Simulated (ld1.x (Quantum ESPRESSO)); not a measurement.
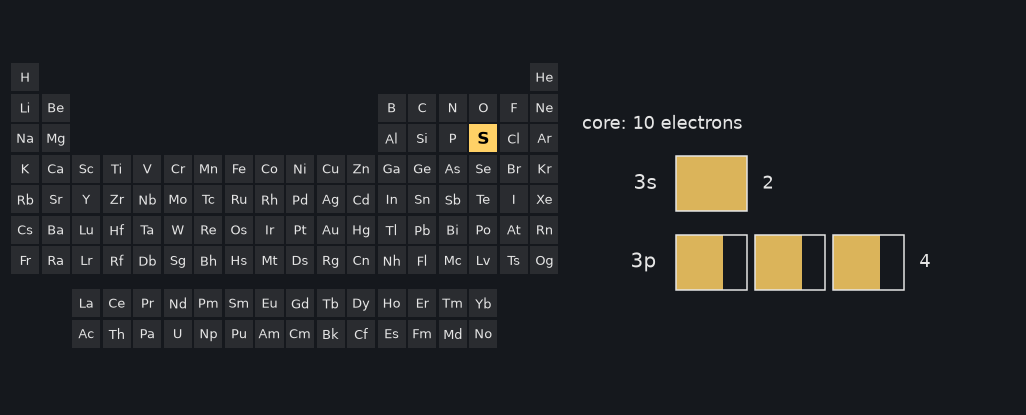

**Figure 1.** Left, the place of sulfur in the periodic table; right, the valence shells of the reference configuration: a box for each of the 2l + 1 orbitals, shaded by the share of the shell that is filled, with the electron count at the right. The shells are those of the unaltered input.

## Run report: S, pseudopotential generation

System: sulfur (S, Z = 16), core [Ne], reference valence 3s2 3p4, valence charge 6. (This line and the method describe the unaltered input from which the odd one was made.)
Method: TM semilocal potential, PBE, scalar-relativistic, made with ld1.x (Quantum ESPRESSO) 7.5.

**Input**
```
 &input
   title='S', zed=16., rel=1, dft='PBE', iswitch=3, dx=0.002,
   config='[Ne] 3s2 3p4 3d-2',
   nld=3, rlderiv=1.75, eminld=-3.0, emaxld=5.0, deld=0.02
 /
 &inputp
   pseudotype=1, tm=.true., lloc=0,
   nlcc=.false.,
   file_pseudopw='S.pp', file_wfcaegen='ae.wfc', file_wfcncgen='nc.wfc'
 /
3
3P  2  1   4.00   0.00  1.55  1.55  0.0
3D  3  2  -2.00  -0.05  1.60  1.60  0.0
3S  1  0   2.00   0.00  1.30  1.30  0.0
 &test
   configts(1)='3s2 3p4'
 /
```

Hardware: 1 CPU thread, shared host.

Run as:
```bash
ld1.x < S.in > S.out
```

**Log**
```
     Program LD1 v.7.5

 %%%%%%%%%%%%%%%%%%%%%%%%%%%%%%%%%%%%%%%%%%%%%%%%%%%%%%%%%%%%%%%%%%%%%%%%%%%%%%
     Error in routine do_mesh (1):
     ndmx is too small
 %%%%%%%%%%%%%%%%%%%%%%%%%%%%%%%%%%%%%%%%%%%%%%%%%%%%%%%%%%%%%%%%%%%%%%%%%%%%%%

     stopping ...
```

**Outcome**

```
quantity                   value
 outcome  refused by the program
```

**Diagnosis**

This input holds a deliberate fault: mesh step dx=0.002. The generator stopped with the message “do_mesh: ndmx is too small”.

Time and hardware: the calculation behind this lasted 0.01 s of wall time on one thread (processor not recorded).
